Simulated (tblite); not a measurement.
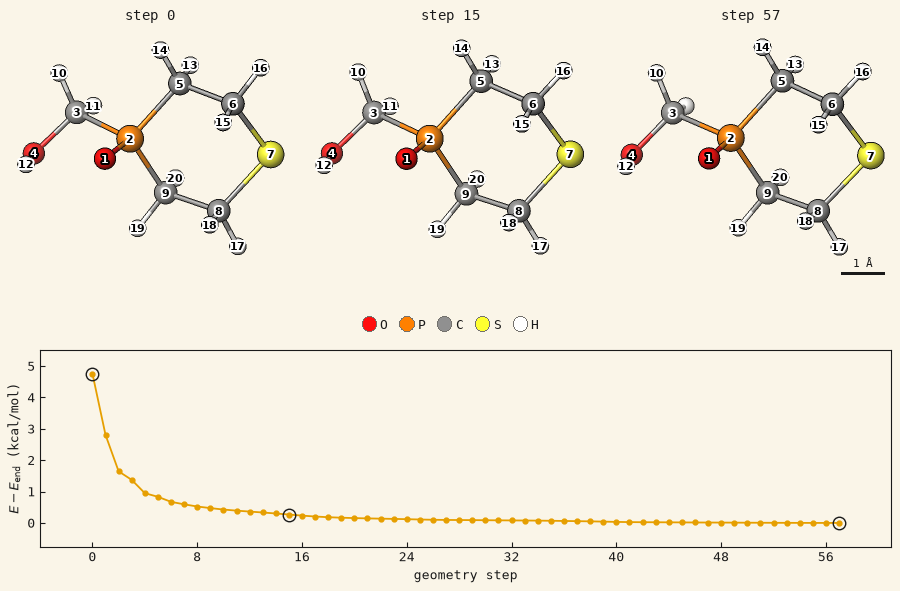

Frames of a relaxation of C$_{5}$H$_{11}$O$_{2}$PS, marked on the history of the run. The picture is a ball-and-stick view, seen at a tilt.

Theory: tblite 0.8.0, GFN2-xTB geometry optimisation, gas phase. 

**What happens along the run?**

The energy falls by 4.76 kcal/mol in 57 geometry steps. H11 moves most after the best rigid fit: 0.18 Å. Largest moves by element: H 0.18 Å, O 0.11 Å, C 0.10 Å, S 0.05 Å, P 0.04 Å. Some distances before and after: P2–C5 1.778 → 1.841 Å, P2–C3 1.803 → 1.855 Å, O1–P2 1.508 → 1.470 Å, C3–O4 1.413 → 1.398 Å. Among the angles between lasting bonds that change: P2–C9–C8 111.3° → 107.4°, C5–C6–H16 109.0° → 111.7°, H19–C9–H20 106.6° → 109.2°. From step 0 to 15: H16 moves most (0.10 Å), energy −4.49 kcal/mol. From step 15 to 57: H19 moves most (0.11 Å), energy −0.27 kcal/mol.

| step | E − E(0), kcal/mol |
| --- | --- |
| 0 | 0.00 |
| 1 | -1.95 |
| 2 | -3.11 |
| 3 | -3.39 |
| 4 | -3.81 |
| 5 | -3.93 |
| 6 | -4.09 |
| 7 | -4.17 |
| 8 | -4.23 |
| 9 | -4.29 |
| 10 | -4.33 |
| 12 | -4.40 |
| 15 | -4.49 |
| 17 | -4.55 |
| 20 | -4.60 |
| 22 | -4.62 |
| 25 | -4.65 |
| 27 | -4.66 |
| 30 | -4.67 |
| 32 | -4.68 |
| 35 | -4.69 |
| 37 | -4.70 |
| 40 | -4.73 |
| 42 | -4.74 |
| 45 | -4.74 |
| 47 | -4.75 |
| 50 | -4.75 |
| 52 | -4.75 |
| 55 | -4.76 |
| 57 | -4.76 |

The GFN2-xTB geometry optimisation behind this (20 atoms in its input) needed 0.82 s of wall time on one thread of Arm Neoverse N1, with a peak memory of 0.18 GiB. The host was shared with other jobs, which can slow a run.
